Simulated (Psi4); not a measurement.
**Run report: TlI (charge +1), energy and gradient calculation**

TlI (thallium iodide), charge +1, multiplicity 2, computed with CAM-B3LYP/def2-TZVPP, UKS, core potentials def2 (Psi4 1.11).

The geometry is that of the parent species in another charge or spin state. The geometry comes from this level: PBE0-D4/def2-TZVP.

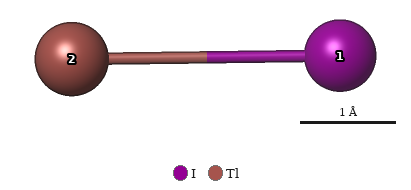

Figure 1. The structure as given in the input (ball-and-stick view, seen on its broad side; atoms are numbered from 1 in the order of the input). Sticks mark near contacts.

**Input (itl.in)**
```
memory 2200 MB

molecule {
  1 2
  I      0.000000     0.000000    -0.008400
  Tl     0.000000     0.000000     2.832460
  symmetry c1
  no_reorient
  no_com
}

set reference uks
set puream true
set e_convergence 1e-09
set d_convergence 1e-08
set scf_type pk
set dft_radial_points 99
set dft_spherical_points 590
set maxiter 100

result = gradient('cam-b3lyp/def2-TZVPP')
print_variables()
```

Machine: 1 thread of Intel Xeon @ 2.50GHz (Skylake/Cascade Lake), 160 GiB of memory available, shared host.

Command:
```bash
psi4 -n 1 itl.in itl.out
```

**Output**
```
Psi4 1.11 release

gradient() will perform analytic gradient computation.

   => Loading Basis Set <=

    Name: DEF2-TZVPP
    Role: ORBITAL
    Keyword: BASIS

    !!!  WARNING: ECP capability is in beta. Please check occupations closely.  !!!

         ---------------------------------------------------------
                                   SCF
                              UKS Reference
                        1 Threads,   2098 MiB Core
         ---------------------------------------------------------

  ==> Geometry <==

    Molecular point group: c1
    Full point group: C_inf_v

    Geometry (in Angstrom), charge = 1, multiplicity = 2:

       Center              X                  Y                   Z               Mass
    ------------   -----------------  -----------------  -----------------  -----------------
         I            0.000000000000     0.000000000000    -0.008400000000   126.904471900000
         TL           0.000000000000     0.000000000000     2.832460000000   204.974427800000

  Running in c1 symmetry.

  Rotational constants: A = ************  B =      0.01025  C =      0.01025 [cm^-1]
  Rotational constants: A = ************  B =    307.31770  C =    307.31770 [MHz]
  Nuclear repulsion =   97.793638405887648

  Charge       = 1
  Multiplicity = 2
  Electrons    = 45
  Nalpha       = 23
  Nbeta        = 22

  ==> Algorithm <==

  SCF Algorithm Type is PK.
  DIIS enabled.
  MOM disabled.
  Fractional occupation disabled.
  Guess Type is SAD.
  Energy threshold   = 1.00e-09
  Density threshold  = 1.00e-08
  Integral threshold = 1.00e-12

  ==> Primary Basis <==

  Basis Set: DEF2-TZVPP
    Blend: DEF2-TZVPP
    Number of shells: 32
    Number of basis functions: 100
    Number of Cartesian functions: 118
    Spherical Harmonics?: true
    Max angular momentum: 3

  Core potential: DEF2-TZVPP
    Number of shells: 8
    Number of ECP primitives: 55
    Number of ECP core electrons: 88
    Max angular momentum: 3

  ==> DFT Potential <==

   => LibXC <=

    Version 7.1.2

   => Composite Functional: CAM-B3LYP <=

    CAM-B3LYP Hyb-GGA Exchange-Correlation Functional

    Deriv               =              1
    GGA                 =           TRUE
    Meta                =          FALSE

    Exchange Hybrid     =           TRUE
    MP2 Hybrid          =          FALSE

   => Exchange Functionals <=

    0.3500         Becke 88 [omega = 0.3300]
    0.4600   Short-range recipe for B88 functional - erf [omega = 0.3300]

   => Exact (HF) Exchange <=

    0.4600            HF,LR [omega = 0.3300]
    0.1900               HF

   => Correlation Functionals <=

    0.1900   Vosko, Wilk & Nusair (VWN5)
    0.8100   Lee, Yang & Parr

   => LibXC Density Thresholds  <==

    XC_HYB_GGA_XC_CAM_B3LYP:  1.00E-14

   => Molecular Quadrature <=

    Radial Scheme          =       TREUTLER
    Pruning Scheme         =           NONE
    Nuclear Scheme         =       TREUTLER

    Blocking Scheme        =         OCTREE
    BS radius alpha        =              1
    Pruning alpha          =              1
    Radial Points          =             99
    Spherical Points       =            590
    Total Points           =         107293
    Total Blocks           =            962
    Max Points             =            255
    Max Functions          =             95
    Weights Tolerance      =       1.00E-15

  ==> Integral Setup <==

  Using in-core PK algorithm.
   Calculation information:
      Number of atoms:                   2
      Number of AO shells:              32
      Number of primitives:             60
      Number of atomic orbitals:       118
      Number of basis functions:       100

      Integral cutoff                 1.00e-12
      Number of threads:                 1

  Performing in-core PK
  Using 38261325 doubles for integral storage.
  We computed 125598 shell quartets total.
  Whereas there are 139656 unique shell quartets.

  Computing range-separated integrals for PK
  We computed 125598 wK shell quartets total.
  Whereas there are 139656 wK unique shell quartets.

  ==> DiskJK: Disk-Based J/K Matrices <==

    J tasked:                  Yes
    K tasked:                  Yes
    wK tasked:                 Yes
    Omega:               3.300E-01
    Memory [MiB]:             1339
    Schwarz Cutoff:          1E-12

  Cached 100.0% of DFT collocation blocks in 0.229 [GiB].

  Minimum eigenvalue in the overlap matrix is 4.4376319836E-03.
  Reciprocal condition number of the overlap matrix is 1.0928805626E-03.
    Using symmetric orthogonalization.

  ==> Pre-Iterations <==

  SCF Guess: Superposition of Atomic Densities via on-the-fly atomic UHF (no occupation information).

   -------------------------
    Irrep   Nso     Nmo
   -------------------------
     A        100     100
   -------------------------
    Total     100     100
   -------------------------

  ==> Iterations <==

                        Total Energy        Delta E     RMS |[F,P]|

   @UKS iter SAD:  -466.61984442698349   -4.66620e+02   0.00000e+00
   @UKS iter   1:  -469.66872389858969   -3.04888e+00   7.97251e-03 ADIIS/DIIS
   @UKS iter   2:  -469.67225773638336   -3.53384e-03   8.10005e-03 ADIIS/DIIS
   @UKS iter   3:  -469.93912188593748   -2.66864e-01   1.18621e-03 ADIIS/DIIS
   @UKS iter   4:  -469.94649165076112   -7.36976e-03   4.90899e-04 ADIIS/DIIS
   @UKS iter   5:  -469.94818077614224   -1.68913e-03   1.31792e-04 ADIIS/DIIS
   @UKS iter   6:  -469.94851562446996   -3.34848e-04   6.71833e-05 DIIS
   @UKS iter   7:  -469.94859873087182   -8.31064e-05   2.24266e-05 DIIS
   @UKS iter   8:  -469.94860812567538   -9.39480e-06   1.10655e-05 DIIS
   @UKS iter   9:  -469.94861010387081   -1.97820e-06   4.52123e-06 DIIS
   @UKS iter  10:  -469.94861041014326   -3.06272e-07   7.58978e-07 DIIS
   @UKS iter  11:  -469.94861042111347   -1.09702e-08   1.78258e-07 DIIS
   @UKS iter  12:  -469.94861042216405   -1.05058e-09   1.00037e-07 DIIS
   @UKS iter  13:  -469.94861042281872   -6.54666e-10   9.26624e-08 DIIS
   @UKS iter  14:  -469.94861042343604   -6.17320e-10   9.09581e-08 DIIS
   @UKS iter  15:  -469.94861042439686   -9.60824e-10   9.01380e-08 DIIS
   @UKS iter  16:  -469.94861042703394   -2.63708e-09   8.83810e-08 DIIS
   @UKS iter  17:  -469.94861044880190   -2.17680e-08   7.44638e-08 DIIS
   @UKS iter  18:  -469.94861047842386   -2.96220e-08   4.69159e-08 DIIS
   @UKS iter  19:  -469.94861048821934   -9.79549e-09   2.83986e-08 DIIS
   @UKS iter  20:  -469.94861048913981   -9.20465e-10   1.24270e-08 DIIS
   @UKS iter  21:  -469.94861048949355   -3.53737e-10   7.92361e-09 DIIS
  Energy and wave function converged.

  ==> Post-Iterations <==

   Electrons on quadrature grid:
      Nalpha   =   22.9999996810 ; deviation = -3.190e-07
      Nbeta    =   21.9999996763 ; deviation = -3.237e-07
      Ntotal   =   44.9999993572 ; deviation = -6.428e-07

   @Spin Contamination Metric:   8.266589851E-03
   @S^2 Expected:                7.500000000E-01
   @S^2 Observed:                7.582665899E-01
   @S   Expected:                5.000000000E-01
   @S   Observed:                5.000000000E-01

    Orbital Energies [Eh]
    ---------------------

    Alpha Occupied:

       1A     -7.131783     2A     -5.341083     3A     -5.163150
       4A     -5.143690     5A     -5.143690     6A     -3.313389
       7A     -3.312829     8A     -3.312829     9A     -2.208700
      10A     -2.202882    11A     -2.202882    12A     -2.186783
      13A     -2.186780    14A     -1.000795    15A     -0.957585
      16A     -0.957585    17A     -0.955717    18A     -0.955717
      19A     -0.947341    20A     -0.697957    21A     -0.550339
      22A     -0.531968    23A     -0.531968

    Alpha Virtual:

      24A     -0.232486    25A     -0.232486    26A     -0.181451
      27A     -0.055704    28A     -0.042470    29A     -0.042470
      30A     -0.000046    31A      0.007859    32A      0.007859
      33A      0.011170    34A      0.011170    35A      0.013975
      36A      0.066849    37A      0.066849    38A      0.109296
      39A      0.109296    40A      0.109573    41A      0.183062
      42A      0.187387    43A      0.187387    44A      0.393959
      45A      0.411940    46A      0.411940    47A      0.462290
      48A      0.512004    49A      0.512004    50A      0.515328
      51A      0.515328    52A      0.519810    53A      0.519810
      54A      0.654907    55A      0.676406    56A      0.676406
      57A      0.685289    58A      0.685289    59A      0.697821
      60A      0.736034    61A      0.736035    62A      0.744097
      63A      0.744097    64A      0.831913    65A      0.831913
      66A      0.889642    67A      1.045554    68A      1.045554
      69A      1.236213    70A      1.236214    71A      1.267478
      72A      1.296776    73A      1.296776    74A      1.326338
      75A      1.911448    76A      1.911448    77A      1.919238
      78A      1.919238    79A      1.989756    80A      1.989756
      81A      2.110195    82A      2.385622    83A      2.907384
      84A      2.907403    85A      2.915814    86A      2.915814
      87A      2.952546    88A      2.952546    89A      3.054871
      90A      4.124551    91A     34.334083    92A     34.334083
      93A     34.391454    94A     34.548905    95A     35.366917
      96A     35.366917    97A     35.457337    98A     42.588230
      99A    117.537866   100A    127.136661

    Beta Occupied:

       1A     -7.128564     2A     -5.339638     3A     -5.155587
       4A     -5.142611     5A     -5.142611     6A     -3.311929
       7A     -3.311929     8A     -3.311334     9A     -2.201321
      10A     -2.197366    11A     -2.197366    12A     -2.186158
      13A     -2.186156    14A     -0.977880    15A     -0.955212
      16A     -0.955212    17A     -0.954587    18A     -0.954587
      19A     -0.931452    20A     -0.669699    21A     -0.522970
      22A     -0.522970

    Beta Virtual:

      23A     -0.364519    24A     -0.228630    25A     -0.228630
      26A     -0.160382    27A     -0.048588    28A     -0.042122
      29A     -0.042122    30A      0.004599    31A      0.007957
      32A      0.007957    33A      0.018072    34A      0.020488
      35A      0.020488    36A      0.070561    37A      0.070561
      38A      0.111168    39A      0.111168    40A      0.116865
      41A      0.199644    42A      0.199644    43A      0.200272
      44A      0.401848    45A      0.413472    46A      0.413472
      47A      0.473324    48A      0.516384    49A      0.516384
      50A      0.521930    51A      0.521930    52A      0.526045
      53A      0.526045    54A      0.671394    55A      0.678454
      56A      0.678454    57A      0.693925    58A      0.693925
      59A      0.707499    60A      0.745739    61A      0.745739
      62A      0.751172    63A      0.751173    64A      0.847783
      65A      0.847783    66A      0.909203    67A      1.048891
      68A      1.048891    69A      1.239003    70A      1.239004
      71A      1.282696    72A      1.314583    73A      1.314583
      74A      1.345317    75A      1.912114    76A      1.912114
      77A      1.920659    78A      1.920660    79A      1.992704
      80A      1.992704    81A      2.114367    82A      2.388827
      83A      2.911544    84A      2.911563    85A      2.916151
      86A      2.916151    87A      2.959425    88A      2.959425
      89A      3.063834    90A      4.132292    91A     34.334610
      92A     34.334610    93A     34.395914    94A     34.550811
      95A     35.365961    96A     35.365961    97A     35.456708
      98A     42.590781    99A    117.528130   100A    127.122793

    Final Occupation by Irrep:
              A
    DOCC [    22 ]
    SOCC [     1 ]
    NA   [    23 ]
    NB   [    22 ]

  @UKS Final Energy:  -469.94861048949355

   => Energetics <=

    Nuclear Repulsion Energy =             97.7936384058876484
    One-Electron Energy =               -1004.5721860723411964
    Two-Electron Energy =                 463.5480504212088704
    DFT Exchange-Correlation Energy =     -26.7181132442489186
    Empirical Dispersion Energy =           0.0000000000000000
    VV10 Nonlocal Energy =                  0.0000000000000000
    Total Energy =                       -469.9486104894935465

  UHF NO Occupations:
  HONO-2 :   21  A 1.9994994
  HONO-1 :   22  A 1.9967590
  HONO-0 :   23  A 1.0000000
  LUNO+0 :   24  A 0.0032410
  LUNO+1 :   25  A 0.0005006
  LUNO+2 :   26  A 0.0001491
  LUNO+3 :   27  A 0.0001491

Computation Completed

Properties will be evaluated at   0.000000,   0.000000,   0.000000 [a0]

Properties computed using the SCF density matrix

 Multipole Moments:

 ------------------------------------------------------------------------------------
     Multipole            Electronic (a.u.)      Nuclear  (a.u.)        Total (a.u.)
 ------------------------------------------------------------------------------------

 L = 1.  Multiply by 2.5417464519 to convert [e a0] to [Debye]
 Dipole X            :          0.0000017            0.0000000            0.0000017
 Dipole Y            :         -0.0000002            0.0000000           -0.0000002
 Dipole Z            :       -107.7547186          112.0072044            4.2524858
 Magnitude           :                                                    4.2524858

 ------------------------------------------------------------------------------------

	total time  =         24 seconds =       0.40 minutes

         ------------------------------------------------------------
                                   SCF GRAD
         ------------------------------------------------------------

  ==> Geometry <==

    Molecular point group: c1
    Full point group: C_inf_v

    Geometry (in Angstrom), charge = 1, multiplicity = 2:

       Center              X                  Y                   Z               Mass
    ------------   -----------------  -----------------  -----------------  -----------------
         I            0.000000000000     0.000000000000    -0.008400000000   126.904471900000
         TL           0.000000000000     0.000000000000     2.832460000000   204.974427800000

  Nuclear repulsion =   97.793638405887648

  ==> Basis Set <==

  Basis Set: DEF2-TZVPP
    Blend: DEF2-TZVPP
    Number of shells: 32
    Number of basis functions: 100
    Number of Cartesian functions: 118
    Spherical Harmonics?: true
    Max angular momentum: 3

  Core potential: DEF2-TZVPP
    Number of shells: 8
    Number of ECP primitives: 55
    Number of ECP core electrons: 88
    Max angular momentum: 3

  ==> DirectJKGrad: Integral-Direct SCF Gradients <==

    Gradient:                    1
    J tasked:                  Yes
    K tasked:                  Yes
    wK tasked:                 Yes
    Omega:               3.300E-01
    Integrals threads:           1
    Schwarz Cutoff:          1E-12

  ==> DFT Potential <==

   => LibXC <=

    Version 7.1.2

   => Composite Functional: CAM-B3LYP <=

    CAM-B3LYP Hyb-GGA Exchange-Correlation Functional

    Deriv               =              1
    GGA                 =           TRUE
    Meta                =          FALSE

    Exchange Hybrid     =           TRUE
    MP2 Hybrid          =          FALSE

   => Exchange Functionals <=

    0.3500         Becke 88 [omega = 0.3300]
    0.4600   Short-range recipe for B88 functional - erf [omega = 0.3300]

   => Exact (HF) Exchange <=

    0.4600            HF,LR [omega = 0.3300]
    0.1900               HF

   => Correlation Functionals <=

    0.1900   Vosko, Wilk & Nusair (VWN5)
    0.8100   Lee, Yang & Parr

   => LibXC Density Thresholds  <==

    XC_HYB_GGA_XC_CAM_B3LYP:  1.00E-14

   => Molecular Quadrature <=

    Radial Scheme          =       TREUTLER
    Pruning Scheme         =           NONE
    Nuclear Scheme         =       TREUTLER

    Blocking Scheme        =         OCTREE
    BS radius alpha        =              1
    Pruning alpha          =              1
    Radial Points          =             99
    Spherical Points       =            590
    Total Points           =         107293
    Total Blocks           =            962
    Max Points             =            255
    Max Functions          =             95
    Weights Tolerance      =       1.00E-15

  -Total Gradient:
     Atom            X                  Y                   Z
    ------   -----------------  -----------------  -----------------
       1       -0.000000002812     0.000000000253     0.009162570747
       2        0.000000002830    -0.000000000255    -0.009137764323

	total time  =         27 seconds =       0.45 minutes

  Variable Map:
  ----------------------------------------------------------------------------
  "CURRENT ENERGY"              =>    -469.948610489494
  "CURRENT REFERENCE ENERGY"    =>    -469.948610489494
  "DD SOLVATION ENERGY"         =>       0.000000000000
  "DFT FUNCTIONAL TOTAL ENERGY" =>    -469.948610489494
  "DFT TOTAL ENERGY"            =>    -469.948610489494
  "DFT VV10 ENERGY"             =>       0.000000000000
  "DFT XC ENERGY"               =>     -26.718113244249
  "GRID ELECTRONS ALPHA"        =>      22.999999680966
  "GRID ELECTRONS BETA"         =>      21.999999676275
  "GRID ELECTRONS TOTAL"        =>      44.999999357242
  "NUCLEAR REPULSION ENERGY"    =>      97.793638405888
  "ONE-ELECTRON ENERGY"         =>   -1004.572186072341
  "PCM POLARIZATION ENERGY"     =>       0.000000000000
  "PE ENERGY"                   =>       0.000000000000
  "SCF ITERATION ENERGY"        =>    -469.948610489494
  "SCF ITERATIONS"              =>      21.000000000000
  "SCF TOTAL ENERGY"            =>    -469.948610489494
  "TWO-ELECTRON ENERGY"         =>     463.548050421209
  "XC GRID RADIAL POINTS"       =>      99.000000000000
  "XC GRID SPHERICAL POINTS"    =>     590.000000000000
  "XC GRID TOTAL POINTS"        =>  107293.000000000000

  Array Variable Map:
  ----------------------------------------------------------------------------
  "CURRENT DIPOLE"              =>       0.000001704308 ... 4.252485779488 1 by 3
  "CURRENT GRADIENT"            =>      -0.000000002812 ... -0.009137764323 2 by 3
  "DFT TOTAL GRADIENT"          =>      -0.000000002812 ... -0.009137764323 2 by 3
  "SCF DIPOLE"                  =>       0.000001704308 ... 4.252485779488 1 by 3
  "SCF TOTAL ENERGIES"          =>    -466.619844426983 ... -469.948610489494 1 by 22
  "SCF TOTAL GRADIENT"          =>      -0.000000002812 ... -0.009137764323 2 by 3

    Psi4 run time: 0:00:51.11
```

**Key numbers**

- outcome: converged
- total energy: −469.948610 hartree
- basis functions: 100
- largest force: 0.471 eV/Å
- ⟨S²⟩: 0.758
- wall time: 53 s
- peak memory: 0.73 GiB
